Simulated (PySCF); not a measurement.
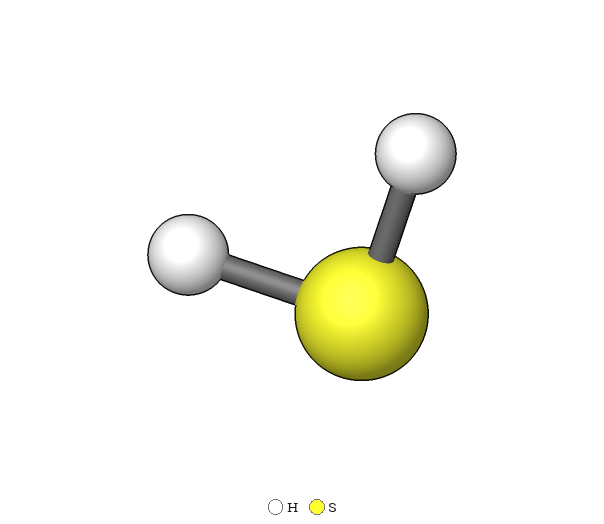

A ball-and-stick model of a molecule. Every bond is drawn as one stick, whatever its order.

Question: What is the molecular formula?

Answer: H₂S, 3 atoms: 2 hydrogen and 1 sulfur.

Question: How many bonds of each kind are drawn?

Answer: 2 S–H. Sticks follow a distance rule.

The parts below concern this one geometry. Atoms keep their numbers from picture to picture. Computed geometry: PBE0-D3(BJ)/def2-SVP optimisation. No frequency run is at hand to confirm it as a minimum.

### Geometry

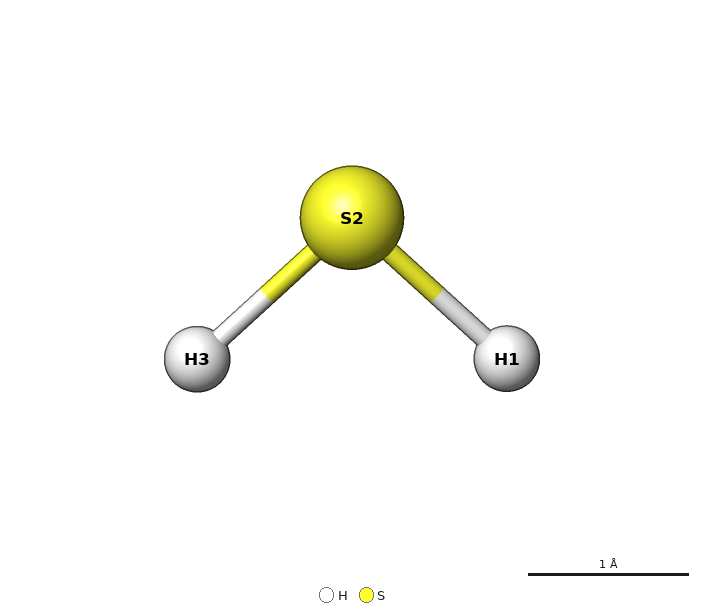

The atoms are numbered. No frequency run is at hand to confirm it as a minimum.

Estimate the angles H1–S2–H3.

```tsv
angle	degrees
H1–S2–H3	92.1
```

### Dipole moment

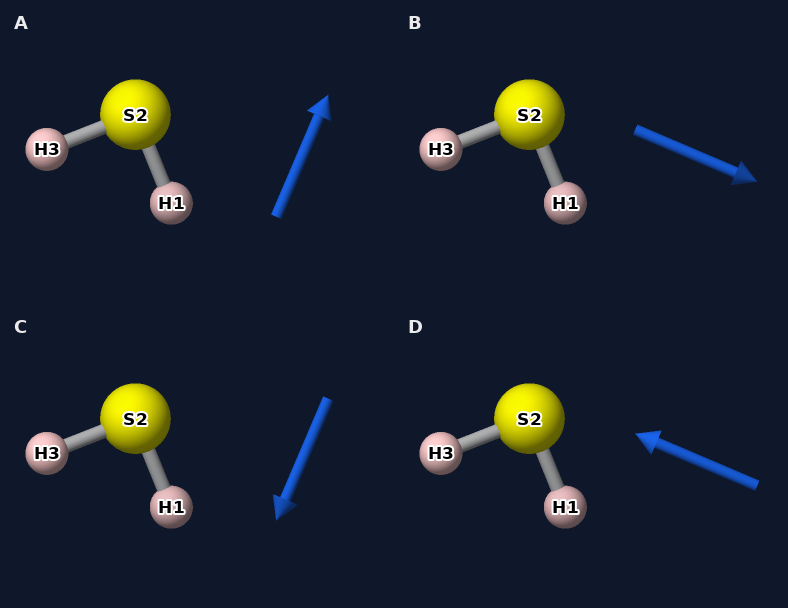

The same molecule four times, each with an arrow. No frequency run is at hand to confirm it as a minimum. Properties computed with B3LYP/pcJ-1, gas phase (PySCF 2.14.0).

Question: Which arrow points along the dipole moment, from the negative to the positive end?

Answer: C. The dipole moment is 1.36 D; it points from the side of S2 to the side of H1, H3 (the outermost atoms at the two ends).

### Spin–spin coupling

No frequency run is at hand to confirm it as a minimum. Properties computed with B3LYP/pcJ-1 indirect spin-spin coupling, non-relativistic, gas phase (PySCF 2.14.0). Isotopes: 1H, 33S.

Give the spin–spin coupling constants of these pairs, with the number of bonds between them: H1/S2, S2/H3, H1/H3.

```csv
pair,bonds apart,J (Hz)
"H1, S2",1,24.2
"S2, H3",1,24.2
"H1, H3",2,−11.5
```

### Quadrupole coupling

No frequency run is at hand to confirm it as a minimum. Electric field gradients from the ground-state density, B3LYP/pcJ-1 (PySCF 2.14.0), non-relativistic apart from any core potentials.

Give the largest field-gradient component, the quadrupole coupling constant and the asymmetry for 33S at S2 (Q = −67.81 mb), 2H at H1 (Q = 2.86 mb).

```json
{"atom": "S2", "V_zz (a.u.)": "−2.893", "e²qQ/h (MHz)": "46.1", "η": "0.57"}
{"atom": "H1", "V_zz (a.u.)": "0.224", "e²qQ/h (MHz)": "0.151", "η": "0.18"}
```

Timing: the B3LYP/pcJ-1 indirect spin-spin coupling run behind this (3 atoms in its input) needed 0.71 s of wall time on one thread of Intel Xeon Platinum 8488C, with a peak memory of 0.25 GiB. The host was shared, so the time is rough.
